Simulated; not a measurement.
## Two runs on SiHClO

System: SiHClO.
Method of run A: RKS wB97M-V/def2-SVP.

The geometry comes from this level: PBE0-D4/def2-TZVP. Text and figures count atoms from 1; the logs count them from 0 in places.

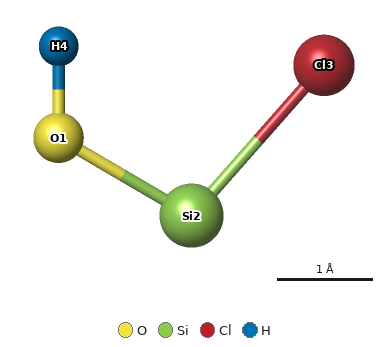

The structure as given in the input (ball-and-stick view, seen on its broad side; atoms are numbered from 1 in the order of the input).

Input, run A:
```yaml
crystal:
  periodic: [false, false, false]
  atoms:
    - {symbol: O, position_ang: [-0.911755, 0.450160, -0.308684]}
    - {symbol: Si, position_ang: [-0.434209, -0.789716, 0.647025]}
    - {symbol: Cl, position_ang: [1.662272, -0.701008, 0.421355]}
    - {symbol: H, position_ang: [-0.260807, 0.980362, -0.779997]}
basis:
  gaussian: {orbitals: def2-SVP}
hamiltonian: {xc: {name: wB97M-V}}
output: {orbitals: {seedname: orbitals}}
```

Hardware: 2 CPU threads, shared host.

Output (run A):
```
Functional definition: wB97M-V
  parameter omega = 0.3/bohr
  parameter cx = 0.15
  parameter cx01 = 1.007
  parameter cx10 = 0.259
  parameter css00 = 0.443
  parameter css04 = -1.437
  parameter css10 = -4.535
  parameter css20 = -3.390
  parameter css43 = 4.278
  parameter cos00 = 1.000
  parameter cos10 = 1.358
  parameter cos20 = 2.924
  parameter cos21 = -8.812
  parameter cos60 = -1.390
  parameter cos61 = 9.142
  parameter b = 6.0
  parameter c = 0.01
  gx(w, u) = 1 - cx + cx01*u + cx10*w
  gss(w, u) = css00 + css04*u^4 + css10*w + css20*w^2 + css43*w^4*u^3
  gos(w, u) = cos00 + cos10*w + (cos20 + cos21*u)*w^2 + (cos60 + cos61*u)*w^6
  exchange = spin_sum(e_x_unif_sr(omega)*gx(b97_w, b97_u_x)) + cx*exact_x_sr(omega) + exact_x_lr(omega)
  correlation = spin_sum(e_c_pw_mod_same_spin*gss(b97_w, b97_u_same))
      + integral(e_c_pw_mod_opposite_spin*gos(b97_w_opposite, b97_u_opposite)) + vv10(b, c)
511 factors; integrals over basis functions are off by at most 1.2e-3 eV
146 factors; integrals over basis functions are off by at most 1.0e-5 eV
mean field evaluation 1: about -22452.1466 eV, gradient 4.3e1 eV
mean field evaluation 2: about -22450.7976 eV, gradient 5.3e1 eV
mean field evaluation 4: about -22455.5830 eV, gradient 1.1e0 eV
mean field evaluation 8: about -22455.6136 eV, gradient 5.6e-2 eV
mean field evaluation 16: about -22455.6137 eV, gradient 2.1e-5 eV
mean field -22455.61366142 eV, -825.2285810956 hartree, gradient 2.1e-5 eV, S^2 0.000000; 0 other end points of the search recorded, 0 dependent functions left out
reference -22455.61369094 eV, -825.2285821804 hartree; 20, 20 occupied and 35, 35 virtual orbitals, 511 factors
Total energy: -22455.61369094 eV, -825.2285821804 hartree
```

For run B the input was changed thus:
```diff
-  gaussian: {orbitals: def2-SVP}
+  gaussian: {orbitals: "def2-QZVPP.json"}
```

Predict how the results change.

The total energy of run B is 244.6 kcal/mol lower, which measures the change of settings and not a stability. The HOMO goes from −9.54 to −9.78 eV. The LUMO goes from 0.28 to −0.09 eV. The basis functions go from 55 to 227.

Output (run B):
```
Functional definition: wB97M-V
  parameter omega = 0.3/bohr
  parameter cx = 0.15
  parameter cx01 = 1.007
  parameter cx10 = 0.259
  parameter css00 = 0.443
  parameter css04 = -1.437
  parameter css10 = -4.535
  parameter css20 = -3.390
  parameter css43 = 4.278
  parameter cos00 = 1.000
  parameter cos10 = 1.358
  parameter cos20 = 2.924
  parameter cos21 = -8.812
  parameter cos60 = -1.390
  parameter cos61 = 9.142
  parameter b = 6.0
  parameter c = 0.01
  gx(w, u) = 1 - cx + cx01*u + cx10*w
  gss(w, u) = css00 + css04*u^4 + css10*w + css20*w^2 + css43*w^4*u^3
  gos(w, u) = cos00 + cos10*w + (cos20 + cos21*u)*w^2 + (cos60 + cos61*u)*w^6
  exchange = spin_sum(e_x_unif_sr(omega)*gx(b97_w, b97_u_x)) + cx*exact_x_sr(omega) + exact_x_lr(omega)
  correlation = spin_sum(e_c_pw_mod_same_spin*gss(b97_w, b97_u_same))
      + integral(e_c_pw_mod_opposite_spin*gos(b97_w_opposite, b97_u_opposite)) + vv10(b, c)
947 factors; their error is unknown
171 factors; integrals over basis functions are off by at most 9.6e-5 eV
mean field evaluation 1: about -22462.0029 eV, gradient 5.0e1 eV
mean field evaluation 2: about -22459.5559 eV, gradient 6.5e1 eV
mean field evaluation 4: about -22466.2029 eV, gradient 1.8e0 eV
mean field evaluation 8: about -22466.2123 eV, gradient 3.4e-2 eV
mean field evaluation 16: about -22466.2216 eV, gradient 1.1e-5 eV
mean field -22466.22156145 eV, -825.6184142315 hartree, gradient 1.1e-5 eV, S^2 0.000000; 0 other end points of the search recorded, 0 dependent functions left out
reference -22466.22160124 eV, -825.6184156937 hartree; 20, 20 occupied and 207, 207 virtual orbitals, 947 factors
Total energy: -22466.22160124 eV, -825.6184156937 hartree
```

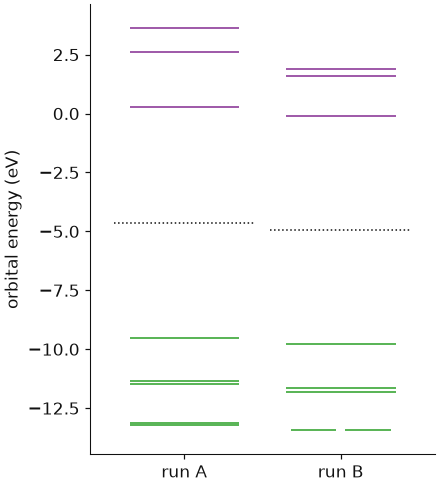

The five highest filled and three lowest empty orbital energies of the two runs; the dotted lines part filled from empty levels. The HOMO–LUMO gap is 9.82 eV in run A and 9.69 eV in run B.

The two runs side by side:

| quantity | run A | run B |
| --- | --- | --- |
| outcome | converged | converged |
| total energy (hartree) | −825.228582 | −825.618416 |
| HOMO (eV) | −9.54 | −9.78 |
| LUMO (eV) | 0.28 | −0.09 |
| basis functions | 55 | 227 |
| wall time (shared host) | 1.8 s | 5.5 s |
